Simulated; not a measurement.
# Ca: a trial structure relaxed

Where does this trial cell of Ca go when cell and atoms are let free?

Method: DFT PBE, scalar-relativistic, plane waves, PAW.

1 further run of the same task is left out (it didn't finish).

## (1) The system as given

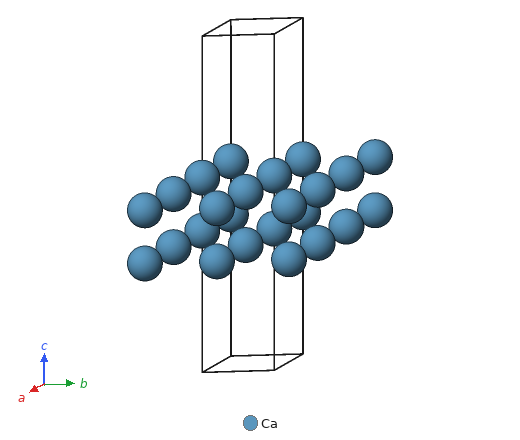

The starting structure, seen slightly off an axis (calcium blue). 3×2×1 cells are drawn. Atoms on the faces are drawn again on the opposite ones.

Structure file:

```cif
data_structure
_symmetry_space_group_name_H-M 'P6/mmm'
_symmetry_Int_Tables_number 191
_cell_length_a 3.5556
_cell_length_b 3.5556
_cell_length_c 17.0000
_cell_angle_alpha 90.000
_cell_angle_beta 90.000
_cell_angle_gamma 120.000
_cell_volume 186.13
loop_
_atom_site_label
_atom_site_type_symbol
_atom_site_symmetry_multiplicity
_atom_site_Wyckoff_symbol
_atom_site_fract_x
_atom_site_fract_y
_atom_site_fract_z
_atom_site_occupancy
Ca1 Ca 2 e 0.00000 0.00000 0.42102 1
```

A structure generator made this guess: random sheet by layer group and Wyckoff sites. Lengths come from tabulated atomic sizes and are only a guess.

Only a and b are periodic; c spans vacuum, so the box's volume, pressure and space group aren't properties of the sheet.

## (2) A first look at the guess

input.yaml reads:

```yaml
crystal:
  lattice:
    - [3.555623, 0.0, 0.0]
    - [-1.777811, 3.07926, 0.0]
    - [0.0, 0.0, 17.0]
  atoms:
    - { symbol: Ca, position: [0.0, 0.0, 0.4210228] }
    - { symbol: Ca, position: [0.0, 0.0, 0.5789772] }
  periodic: [true, true, false]
basis:
  ecutwfc: 420
kpoints:
  mp_grid: { grid: [6, 6, 1] }
hamiltonian:
  xc: pbe
scf:
  occupations: { method: gaussian, width: 0.1 }
  lower_state_search: "off"
output:
  forces: true
  stress: true
  eigenvalues: true
```

Started as:

```sh
$ dft run input.yaml --threads 1 --pin off --max-ram 2048MiB --backend cpu --events-out ev --progress --plain --runs-dir out
```

Log, cut to the lines that bear on the results:

```text
Warning: crystal.periodic: the lattice vector that does not repeat stood 0.000° off the slab's normal, 17.000 Å along it as the deck builds it. The run solves the slab on a vector along the normal, 29.170 Å long, with every atom where it was (on the deck's vector they left 14.31 Å outside [...]
Warning: RAYON_NUM_THREADS=1 ignored (pool sized by the plan → 1); use --threads N
[...]
Pseudopotentials: kind: paw
Pseudopotential: Ca, paw, valence charge 10, recommended cutoff 420 eV (normal), Ca.paw
Functional definition: PBE
[...]
Crystal: 2 atoms, lattice volume = 319.378 Å³
Basis set: ecut = 420 eV, 6139 PW (Γ), exchange–correlation on 48×48×400 points (8 copies of the dense FFT grid, shifted against one another)
Bands: 14, of which v1, the nominal top of the filled ones, is band 10 counted from 1 (9 counted from 0)
Symmetry: 24 space group operations
[...]
SCF iter   8: F=-3631.935603 eV  HF=-3631.935603 eV  |F-HF|=1.47e-8  |Δ(HF+E_count)|=   1.28e-7  Δρ=1.39e-6  dr2=3.60e-8  ethr=5.00e-10  ⟨swp⟩=10.4  Hψ=571  notcnv=0
[...]
SCF converged after 8 iterations
Free energy (F): -3631.935603 eV
[...]
E sigma→0 (E₀):  -3631.918176 eV
Entropy (-TS):   -0.034853 eV (-17.426 meV/atom)
Fermi energy:    -3.074467 eV
[...]
--- Forces (eV/Å), atoms counted from 1 ---
  atom   1  Ca    -0.00000000    -0.00000000    -1.60637571
  atom   2  Ca     0.00000000     0.00000000     1.60637571
[...]
--- 2D stress c σ (N/m, compression-positive) ---
        2.263267       0.000000       0.000000
        0.000000       2.263267       0.000000
        0.000000       0.000000       0.000000
  P = ½ c Tr σ = 2.2633 N/m
--- Band table (eV; the first three rows and the last of 7) ---
  k-point 0: bands = ["-44.9440", "-44.7789", "-26.5328", "-25.7322", "-25.7322", "-25.6155", "-25.6155", "-25.6136", "-6.7935", "-5.2000", "-3.0257", "-2.0389", "-1.6995", "-0.6622"]
[...]
```

Run time: 3.2 s. Hardware: 1 thread of AMD EPYC 7B13 (Zen 3), shared host; peak memory 0.46 GiB.

From the probe: largest force 1.61 eV/Å, gap on this mesh none (metal). A guess like this is first relaxed loosely on the coarse mesh.

[end of part 1 of 4]
